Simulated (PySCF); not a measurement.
# C4H12AlN: a tour of settings

Aim: see how C4H12AlN (`C/C=C/[CH2][AlH2-][NH3+]`) answers to the choice of functional, basis, grid and SCF options, and what happens with inputs that are wrong on purpose.

Computed with PySCF 2.14.0, with density-fitted response routines of our own, on a single molecule, in the gas phase or a continuum. Atoms count from 0, in the outputs and in this text.

## 1. The starting structure

18 atoms, charge 0, multiplicity 1; geometry from: GFN2-xTB.

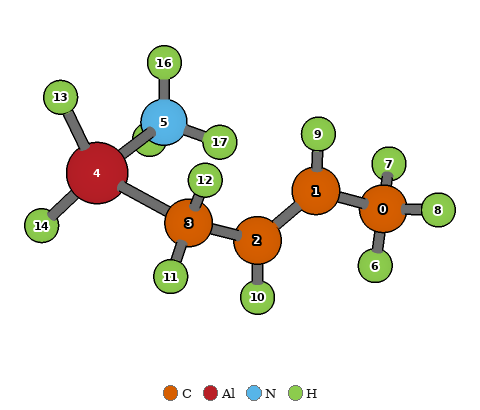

As it starts; carbon orange, aluminium red, nitrogen blue, hydrogen green, atoms numbered; sticks join atoms by distance.

## 2. TDDFT and polarisability: PW91/def2-SVPD

Job settings and geometry (Å):

```
{"job": {"kind": "uv", "xc": "PW91", "basis": "def2-SVPD", "nstates": 6, "ntriplets": 0, "tda": false}, "charge": 0, "multiplicity": 1}
C      2.409469     0.971066     0.758478
C      1.421174    -0.098074     0.406716
C      0.701188    -0.122834    -0.716379
C     -0.322486    -1.135203    -1.061231
Al    -2.190300    -0.682526    -0.366922
N     -1.569571     0.462103     1.232528
H      2.394976     1.769494     0.019561
H      2.192313     1.398533     1.739636
H      3.419068     0.560344     0.801183
H      1.348475    -0.916241     1.115784
H      0.817750     0.695593    -1.418672
H     -0.318877    -1.298120    -2.146079
H     -0.058582    -2.100278    -0.600467
H     -2.942633    -1.810942     0.407142
H     -3.067745     0.355726    -1.129259
H     -1.922530     1.415441     1.230700
H     -1.774925     0.047856     2.138160
H     -0.545524     0.494379     1.111867
```

With the program's defaults for keys left out, this is: TDDFT PW91/def2-SVPD, vertical, gas phase, core orbitals frozen in the response.

Launch:

```bash
> OMP_NUM_THREADS=1 python probes_run.py task.json out
```

One launch serves the whole session: the jobs run in the order shown.

Standard output:

```text
coarse grid: 14472 points
cycle   1  E = -456.2809053344  dE =  1.396e-01  |g| = 6.734e-01  |ddm| = 6.526e+00
cycle   2  E = -456.0910123678  dE =  1.899e-01  |g| = 1.061e+00  |ddm| = 3.300e+00
cycle   3  E = -456.4080852222  dE = -3.171e-01  |g| = 1.268e-01  |ddm| = 2.428e+00
cycle   4  E = -456.4119605351  dE = -3.875e-03  |g| = 7.683e-02  |ddm| = 3.754e-01
cycle   5  E = -456.4133851589  dE = -1.425e-03  |g| = 2.522e-02  |ddm| = 1.576e-01
cycle   6  E = -456.4135699920  dE = -1.848e-04  |g| = 7.840e-03  |ddm| = 6.105e-02
cycle   7  E = -456.4135859480  dE = -1.596e-05  |g| = 1.180e-03  |ddm| = 1.676e-02
cycle   8  E = -456.4135862928  dE = -3.448e-07  |g| = 4.035e-04  |ddm| = 3.839e-03
final grid: 132184 points
cycle   9  E = -456.4949960002  dE = -6.197e-05  |g| = 1.141e-02  |ddm| = 2.689e-01
cycle  10  E = -456.4949392954  dE =  5.670e-05  |g| = 1.874e-02  |ddm| = 4.191e-02
cycle  11  E = -456.4950290175  dE = -8.972e-05  |g| = 1.267e-03  |ddm| = 2.631e-02
cycle  12  E = -456.4950293681  dE = -3.505e-07  |g| = 5.091e-04  |ddm| = 2.693e-03
cycle  13  E = -456.4950294341  dE = -6.600e-08  |g| = 1.924e-04  |ddm| = 1.202e-03
cycle  14  E = -456.4950294440  dE = -9.962e-09  |g| = 4.009e-05  |ddm| = 3.352e-04
cycle  15  E = -456.4950294444  dE = -4.142e-10  |g| = 9.797e-06  |ddm| = 1.031e-04
converged SCF energy = -456.4950294444

Static polarisability (au): isotropic 97.303, principal 81.062 87.965 122.881

Singlet excitations
state   eV       nm        f      main configurations
  1   4.2566    291.3   0.01514   H->L 0.99
  2   5.1836    239.2   0.00579   H-1->L 1.00
  3   5.2779    234.9   0.19861   H->L+1 0.83
  4   5.4200    228.8   0.01525   H->L+2 0.91
  5   5.4966    225.6   0.00415   H->L+3 0.64, H-1->L+1 0.36
  6   5.5423    223.7   0.05279   H-1->L+1 0.57, H->L+3 0.29
```

Run time: 1.9 min. Hardware: 1 thread, shared host.

Frontier orbitals and where they lie:

| orbital | eV | atoms |
| --- | --- | --- |
| HOMO−3 | -8.03 | N5 22 %, Al4 19 %, C3 16 % |
| HOMO−2 | -7.08 | Al4 20 %, C2 17 %, C3 14 % |
| HOMO−1 | -6.18 | Al4 37 %, H13 28 %, H14 27 % |
| HOMO | -5.24 | C1 24 %, C3 23 %, C2 16 % |
| LUMO | -1.04 | Al4 22 %, H16 17 %, H15 16 % |
| LUMO+1 | -0.73 | C2 31 %, C1 26 %, C3 8 % |
| LUMO+2 | 0.12 | Al4 37 %, C3 10 %, H11 8 % |

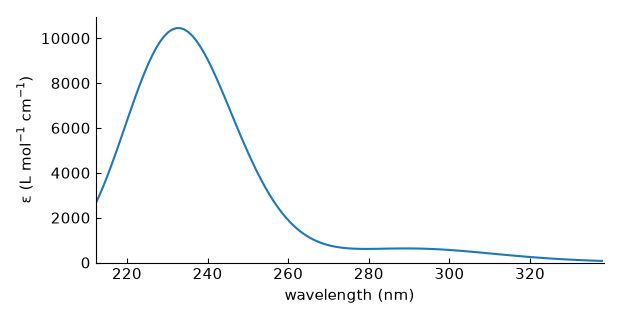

Absorption spectrum: each of the 6 states is a Gaussian band of 0.4 eV half-width at 1/e. Beyond the last state computed it falls off for lack of states.

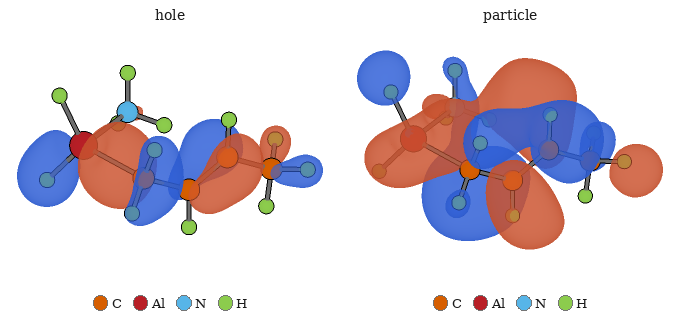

Leading natural transition orbitals of singlet state 3: the electron leaves the hole (left) for the particle orbital (right).

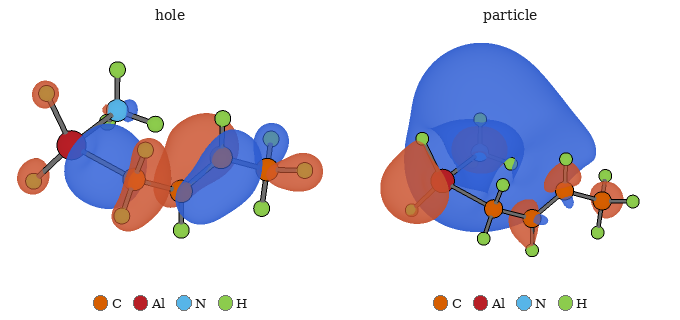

Leading natural transition orbitals of singlet state 1: the electron leaves the hole (left) for the particle orbital (right).

Further results of this job:

| property | computed |
| --- | --- |
| dipole moment (D) | 3.97 |
| polarisability (Å³) | 14.42 |
| HOMO–LUMO gap (eV) | 4.21 |
| −ε(HOMO) (eV) | 5.24 |

The fields below are evaluated on a grid from the run's orbitals.

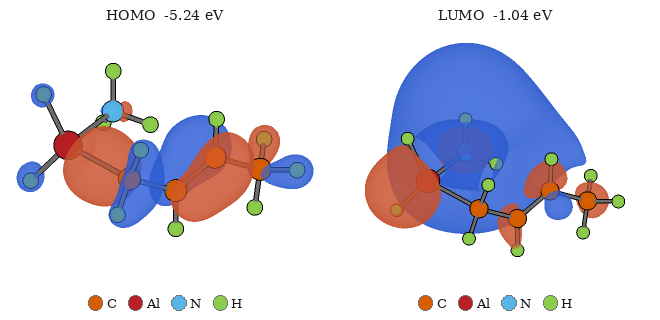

PW91/def2-SVPD orbitals near the gap, drawn at the value that encloses 70 % of each; the two colours are the two signs.

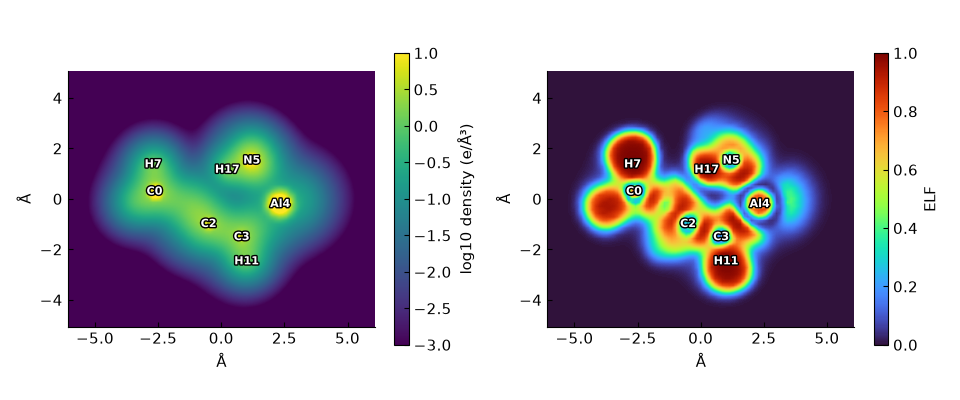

Density (left) and ELF (right) in a plane through or near 8 of the atoms.

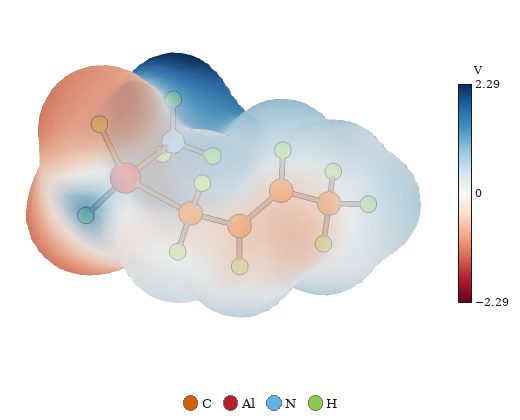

The potential that a unit positive charge feels on the 0.002 e/bohr³ surface, from -1.14 to 2.29 V.

## 3. Ultraviolet spectrum: B3LYP/def2-SVPD

Settings changed since step 2:

```diff
@@ -1,2 +1,2 @@
-{"job": {"kind": "uv", "xc": "PW91", "basis": "def2-SVPD", "nstates": 6, "ntriplets": 0, "tda": false}, "charge": 0, "multiplicity": 1}
+{"job": {"kind": "uv", "xc": "B3LYP", "basis": "def2-SVPD", "nstates": 3, "ntriplets": 5, "tda": false, "scf": {"aux": "def2-qzvpp-jkfit"}}, "charge": 0, "multiplicity": 1}
 C      2.409469     0.971066     0.758478
```

With the program's defaults for keys left out, this is: TDDFT B3LYP/def2-SVPD, vertical, gas phase, core orbitals frozen in the response.

Standard output:

```text
final grid: 132184 points
cycle   1  E = -456.5681678861  dE =  2.090e-01  |g| = 5.255e-01  |ddm| = 6.417e+00
cycle   2  E = -456.5418345463  dE =  2.633e-02  |g| = 6.211e-01  |ddm| = 1.939e+00
cycle   3  E = -456.6459192573  dE = -1.041e-01  |g| = 7.189e-02  |ddm| = 1.057e+00
cycle   4  E = -456.6470617493  dE = -1.142e-03  |g| = 4.065e-02  |ddm| = 1.795e-01
cycle   5  E = -456.6474668313  dE = -4.051e-04  |g| = 1.019e-02  |ddm| = 7.408e-02
cycle   6  E = -456.6474954820  dE = -2.865e-05  |g| = 2.914e-03  |ddm| = 2.563e-02
cycle   7  E = -456.6474975756  dE = -2.094e-06  |g| = 4.954e-04  |ddm| = 5.544e-03
cycle   8  E = -456.6474976350  dE = -5.944e-08  |g| = 1.074e-04  |ddm| = 1.219e-03
cycle   9  E = -456.6474976373  dE = -2.276e-09  |g| = 4.732e-05  |ddm| = 2.529e-04
cycle  10  E = -456.6474976378  dE = -5.177e-10  |g| = 8.640e-06  |ddm| = 8.379e-05
converged SCF energy = -456.6474976378

Static polarisability (au): isotropic 93.931, principal 79.230 85.373 117.192

Singlet excitations
state   eV       nm        f      main configurations
  1   4.8695    254.6   0.01710   H->L 0.98
  2   5.6043    221.2   0.24522   H->L+1 0.93
  3   5.9061    209.9   0.03076   H->L+2 0.95

Triplet excitations (Tamm-Dancoff, eV): 4.0201 4.7706 5.7336 5.7818 5.9635
```

Run time: 77 s. Hardware: 1 thread, shared host.

Key values: HOMO -6.04 eV, LUMO -0.41 eV; lowest singlet 4.87 eV.

(Part 1 of 2 ends here.)
